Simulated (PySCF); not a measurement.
## Run report: C$_{3}$H$_{8}$Si, geometry relaxation

The run: geometry relaxation of C$_{3}$H$_{8}$Si. Method and program: PBE0-D3(BJ)/def2-SVP geometry optimisation from the GFN2-xTB point and Hessian, gas phase (PySCF 2.14.0).

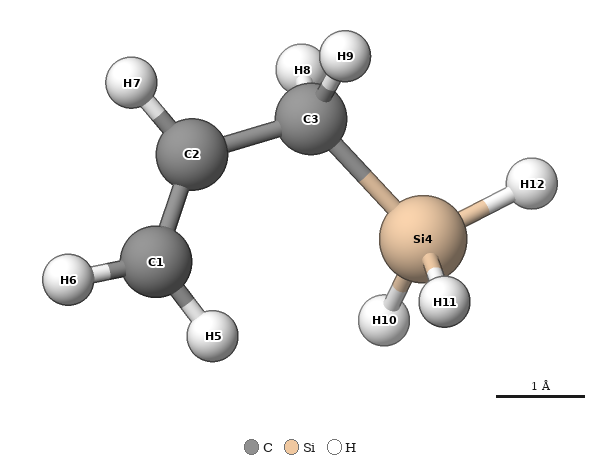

The input geometry (ball-and-stick view, seen at a tilt; atoms are numbered from 1 in the order of the input).

The input
```
{"job": {"xc": "PBE0", "basis": "def2-SVP", "kind": "refine"}, "charge": 0, "multiplicity": 1}
C      1.657880    -0.063365    -0.684814
C      1.132496    -0.402451     0.476438
C     -0.302266    -0.275797     0.873118
Si    -1.508180     0.440747    -0.413681
H      1.064625     0.353040    -1.481765
H      2.708539    -0.188510    -0.888557
H      1.776694    -0.817869     1.245384
H     -0.654321    -1.266506     1.178635
H     -0.345469     0.334392     1.781172
H     -1.546498    -0.406037    -1.607670
H     -1.123179     1.807150    -0.772617
H     -2.839829     0.464356     0.198830
```

The first line tells a small driver script what to run in PySCF; the rest is the geometry in Å.

Launch command:
```bash
OMP_NUM_THREADS=1 python <driver script> task.json out
```

What the program printed
```
step      E/eV     max force
  0    -11106.25367   0.9513
  1    -11106.31507   0.1186
  2    -11106.31616   0.0271
  3    -11106.31606   0.0253
  4    -11106.31623   0.0095
```

Trajectory as extended XYZ (Å, eV, eV/Å), 5 frames, from step=0 to step=4
```
12
Properties=species:S:1:pos:R:3:forces:R:3 step=0 energy=-11106.25367
C     1.6579   -0.0634   -0.6848    0.2640   0.0490  -0.2640
C     1.1325   -0.4025    0.4764   -0.5080  -0.0600   0.4160
C    -0.3023   -0.2758    0.8731    0.0900   0.1400  -0.4190
Si   -1.5082    0.4407   -0.4137    0.4910  -0.3680   0.7270
H     1.0646    0.3530   -1.4818   -0.3620   0.2620  -0.5070
H     2.7085   -0.1885   -0.8886    0.5690  -0.0740  -0.0940
H     1.7767   -0.8179    1.2454    0.3380  -0.1670   0.2660
H    -0.6543   -1.2665    1.1786   -0.2740  -0.2730   0.1150
H    -0.3455    0.3344    1.7812   -0.1840   0.2070   0.2970
H    -1.5465   -0.4060   -1.6077   -0.0200  -0.2830  -0.5140
H    -1.1232    1.8072   -0.7726    0.1370   0.5330  -0.2060
H    -2.8398    0.4644    0.1988   -0.5410   0.0350   0.1830
12
Properties=species:S:1:pos:R:3:forces:R:3 step=1 energy=-11106.31507
C     1.6729   -0.0640   -0.6942    0.0050   0.0280  -0.0760
C     1.1389   -0.4024    0.4799    0.0960  -0.0360   0.0430
C    -0.2983   -0.2812    0.8814   -0.0670  -0.0190   0.0960
Si   -1.5062    0.4314   -0.3872   -0.0230   0.0350  -0.0840
H     1.0743    0.3552   -1.5117    0.0220  -0.0140   0.0250
H     2.7412   -0.1929   -0.8900   -0.0270   0.0020   0.0090
H     1.8095   -0.8165    1.2470   -0.0410   0.0180  -0.0280
H    -0.6784   -1.2749    1.1899   -0.0020   0.0490  -0.0290
H    -0.3721    0.3324    1.8009   -0.0140  -0.0170  -0.0580
H    -1.5564   -0.4026   -1.6297    0.0080  -0.0090   0.0440
H    -1.1257    1.8226   -0.7889    0.0050  -0.0230   0.0380
H    -2.8791    0.4720    0.2073    0.0390  -0.0150   0.0190
12
Properties=species:S:1:pos:R:3:forces:R:3 step=2 energy=-11106.31616
C     1.6739   -0.0601   -0.6942    0.0010  -0.0030   0.0030
C     1.1381   -0.4084    0.4771    0.0040   0.0050  -0.0070
C    -0.2997   -0.2760    0.8803    0.0010  -0.0110   0.0010
Si   -1.5056    0.4303   -0.3934    0.0050  -0.0060   0.0260
H     1.0793    0.3742   -1.5057    0.0060  -0.0050   0.0080
H     2.7406   -0.1965   -0.8912   -0.0110   0.0020   0.0000
H     1.8025   -0.8372    1.2393    0.0000   0.0010  -0.0020
H    -0.6876   -1.2628    1.1959    0.0000   0.0100  -0.0090
H    -0.3719    0.3484    1.7905   -0.0040   0.0030  -0.0010
H    -1.5485   -0.4158   -1.6256   -0.0030   0.0100  -0.0020
H    -1.1286    1.8241   -0.7830   -0.0050  -0.0080  -0.0080
H    -2.8719    0.4589    0.2144    0.0050   0.0020  -0.0080
12
Properties=species:S:1:pos:R:3:forces:R:3 step=3 energy=-11106.31606
C     1.6728   -0.0680   -0.6967   -0.0030   0.0000   0.0100
C     1.1415   -0.3950    0.4827   -0.0100  -0.0030  -0.0090
C    -0.3009   -0.2847    0.8771    0.0140   0.0210   0.0010
Si   -1.5040    0.4362   -0.3903    0.0020  -0.0120   0.0080
H     1.0715    0.3322   -1.5206    0.0030  -0.0020   0.0050
H     2.7420   -0.1886   -0.8884    0.0010   0.0000  -0.0020
H     1.8120   -0.7905    1.2574    0.0010   0.0000  -0.0030
H    -0.6820   -1.2811    1.1680   -0.0050  -0.0110   0.0070
H    -0.3878    0.3207    1.7990    0.0020  -0.0050  -0.0110
H    -1.5629   -0.4037   -1.6262    0.0010   0.0040  -0.0010
H    -1.1142    1.8259   -0.7795   -0.0020   0.0050  -0.0030
H    -2.8675    0.4758    0.2219   -0.0040   0.0010  -0.0030
12
Properties=species:S:1:pos:R:3:forces:R:3 step=4 energy=-11106.31623
C     1.6739   -0.0629   -0.6945    0.0010  -0.0010   0.0020
C     1.1398   -0.4045    0.4792   -0.0040   0.0020   0.0000
C    -0.2993   -0.2790    0.8797    0.0010   0.0010  -0.0070
Si   -1.5049    0.4316   -0.3910    0.0000   0.0030  -0.0070
H     1.0770    0.3604   -1.5093   -0.0050   0.0040  -0.0070
H     2.7410   -0.1940   -0.8904    0.0050  -0.0010   0.0000
H     1.8063   -0.8226    1.2452    0.0040  -0.0030   0.0050
H    -0.6858   -1.2686    1.1870   -0.0010  -0.0040   0.0020
H    -0.3767    0.3398    1.7930   -0.0010   0.0020   0.0050
H    -1.5541   -0.4089   -1.6266    0.0000  -0.0040   0.0010
H    -1.1262    1.8236   -0.7840    0.0020   0.0020   0.0030
H    -2.8706    0.4642    0.2163   -0.0020  -0.0010   0.0030
```

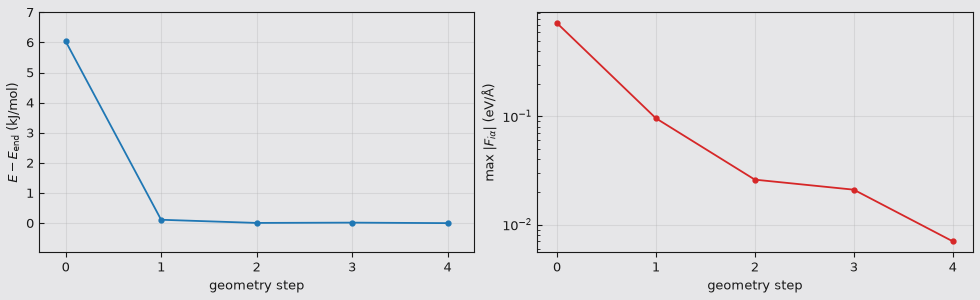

Progress of the relaxation, step by step (steps are counted from 0).

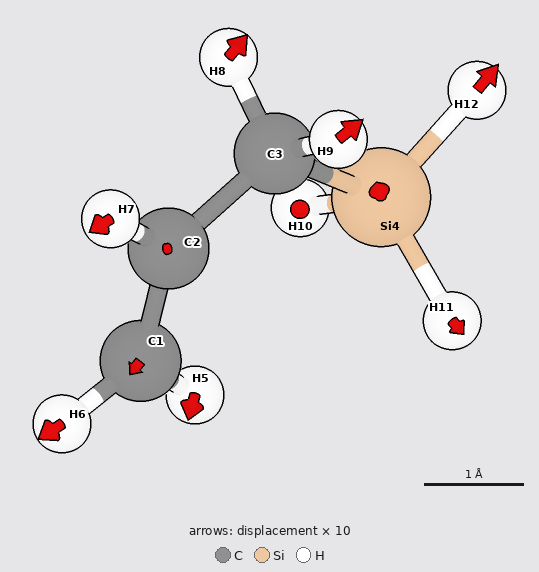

The starting structure with the displacements as red arrows, magnified 10 times (ball-and-stick view, seen at a tilt). The two geometries are laid on each other by the best rigid fit. After 4 geometry steps the energy has fallen by 6.04 kJ/mol. Largest force component: 0.73 eV/Å at the start, 0.007 eV/Å at the end. H12 moves most after the best rigid fit: 0.035 Å. Largest moves by element: H 0.035 Å, Si 0.025 Å, C 0.019 Å. Among the contacts that change: Si4–H10 1.464 → 1.495 Å, Si4–H12 1.466 → 1.495 Å, C1–H5 1.077 → 1.095 Å, C1–H6 1.077 → 1.093 Å. (Atoms are counted from 1 in the order of the input.)

Key numbers

```csv
quantity,value
outcome,converged
total energy,−408.149597 hartree
hardware,"1 CPU thread, shared host"
wall time,23 s
peak memory,0.52 GiB
```

Hardware: one thread of Arm Neoverse V1. The machine was shared with other jobs.
